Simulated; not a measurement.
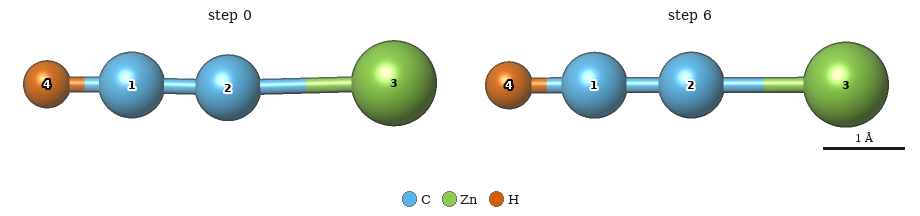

The structure of C2HZn (multiplicity 2) before (left) and after (right) a relaxation, at one scale.

Style: ball-and-stick. Shown face on.

Computed with UKS PBE0-D4/def2-TZVP.

Input
```yaml
crystal:
  periodic: [false, false, false]
  atoms:
    - {symbol: C, position_ang: [-0.360760, 0.756700, -0.168440]}
    - {symbol: C, position_ang: [0.121830, -0.323360, 0.053840]}
    - {symbol: Zn, position_ang: [1.043040, -2.128720, 0.482350]}
    - {symbol: H, position_ang: [-0.804110, 1.695390, -0.367750]}
basis:
  gaussian: {orbitals: def2-TZVP}
magnetization: {spin_polarized: true, initial_magnetization: 1}
hamiltonian: {xc: pbe0, dispersion: d4}
relax: {f_tol: 0.005, max_steps: 200}
```

Command:
```bash
dft run in.yaml --threads 2 --pin off --events-out ev --progress --plain --max-ram 4352MiB
```

Question: Describe what moved and what it gained.

Answer: Zn3 moves most after the best rigid fit: 0.10 Å. By element the largest moves are Zn 0.10 Å, C 0.05 Å, H 0.03 Å. Some distances before and after: C2–Zn3 2.072 → 1.929 Å, C1–H4 1.057 → 1.067 Å, C1–C2 1.204 → 1.211 Å. Among the angles between lasting bonds that change: C1–C2–Zn3 176.8° → 179.9°. The energy falls by 0.118 eV in 5 accepted moves (6 points after the start). The largest force component goes from 1.9 to 0.0011 eV/Å. The line search rejected the trial step at point 5 of the run, counted from 0. The run took 23 s on 2 threads of Arm Neoverse V2, with other jobs on the host.
